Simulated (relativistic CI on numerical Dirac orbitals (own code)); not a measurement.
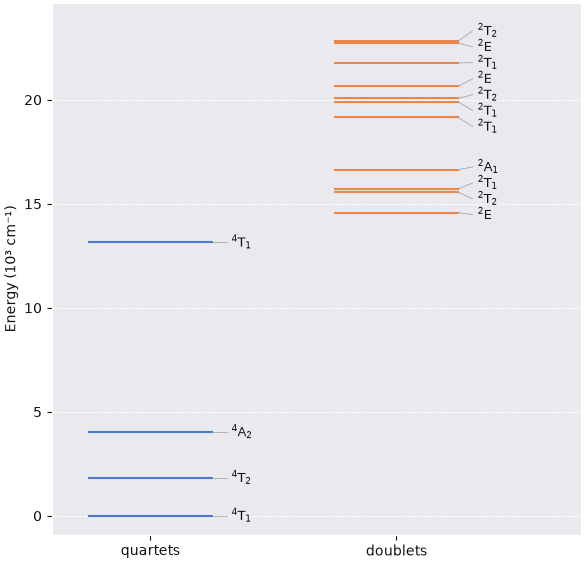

Terms of d³ with B = 780 and C = 3,900 cm⁻¹ in a field of Td symmetry with 10Dq = −2,200 cm⁻¹. Parametric ligand-field model of a d shell (Racah B and C, crystal field, no spin-orbit coupling), computed by exact diagonalisation.

### Give the ground term and the d–d bands.

The ground term is ⁴T₁, with 1.9 electrons in the e pair. Lowest spin-allowed bands: ⁴T₂ at 1,820 cm⁻¹, ⁴A₂ at 4,020 cm⁻¹ and ⁴T₁ at 13,100 cm⁻¹. Lowest spin-forbidden terms: ²E at 14,600 cm⁻¹ and ²T₂ at 15,600 cm⁻¹.
